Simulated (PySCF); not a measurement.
C3H8FNSi

Input file:

```
{"job": {"kind": "nmr", "xc": "PBE0", "basis": "pcSseg-1", "pop": false}, "charge": 0, "multiplicity": 1}
N      2.201500    -0.083800     0.082600
Si     0.594300    -0.126300    -0.478000
C     -0.922900     0.668800     0.368500
C     -1.702200    -0.720900     0.290000
C     -0.372600    -1.586100     0.189600
F     -0.545700    -2.636600    -0.696600
H      2.674500     0.790500     0.217300
H      2.480800    -0.870000     0.713600
H      0.505100    -0.036200    -1.922900
H     -0.654100     1.038300     1.346500
H     -1.369300     1.428900    -0.216500
H     -2.239400    -0.777100    -0.681600
H     -2.419500    -1.057000     1.080000
H     -0.170300    -2.011300     1.143100
```

Command:

```sh
OMP_NUM_THREADS=1 python probes_run.py task.json out
```

Geometry: GFN2-xTB, MD frame at 250 fs, 300 K.

Computed with PBE0/pcSseg-1, SCF density, gas phase, non-relativistic (PySCF).

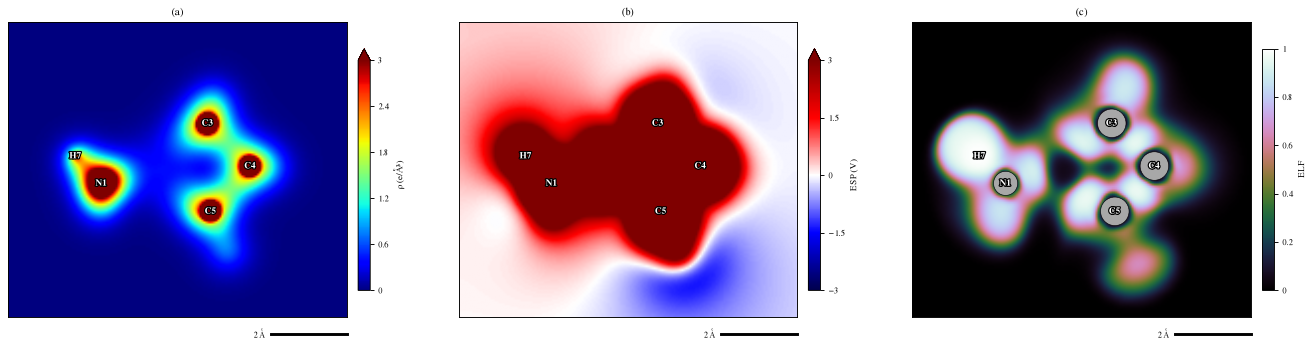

Figure 1. (a) total electron density; (b) electrostatic potential; (c) electron localisation function on the plane of atoms C3, C4 and C5. Grey discs cover the atomic cores in the ELF map.

### What does the map show?

The plane passes through N, C and H nuclei. C–C (1.59 Å): the density is about 1.5 e/Å³ at the midpoint; the ELF peaks at about 0.95 between the atoms; a shared electron pair. N–H (1.00 Å): ρ is about 2.8 e/Å³ halfway; the ELF climbs to about 1 towards the hydrogen, as it does in any bond to H: a covalent bond by its length. In this plane, outside the dense part of the molecule, the potential is most negative (−1.4 V) near F6, which lies off the plane.

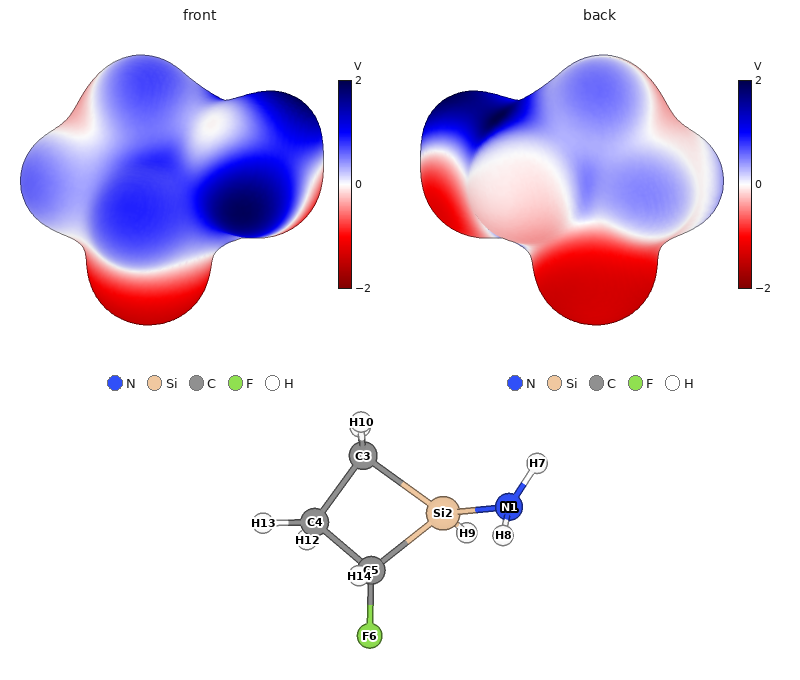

Figure 2. The electrostatic potential painted on the density surface at 0.002 e/bohr³, seen from the front and from behind; red is negative and blue positive. The bare structure is drawn below in the same view.

### Describe the electrostatic potential map.

The most negative region (about −1.3 V) lies over F6, the most positive (about +1.9 V) over Si2, H7 and H8.

### What dipole moment does the calculation give?

Its dipole moment is 3.02 D.

Run time: the PBE0/pcSseg-1 NMR shielding run behind this (14 atoms in its input) took 18 s on one thread of AMD EPYC 7B13, with a peak memory of 0.71 GiB. The host was shared with other jobs, which can slow a run.
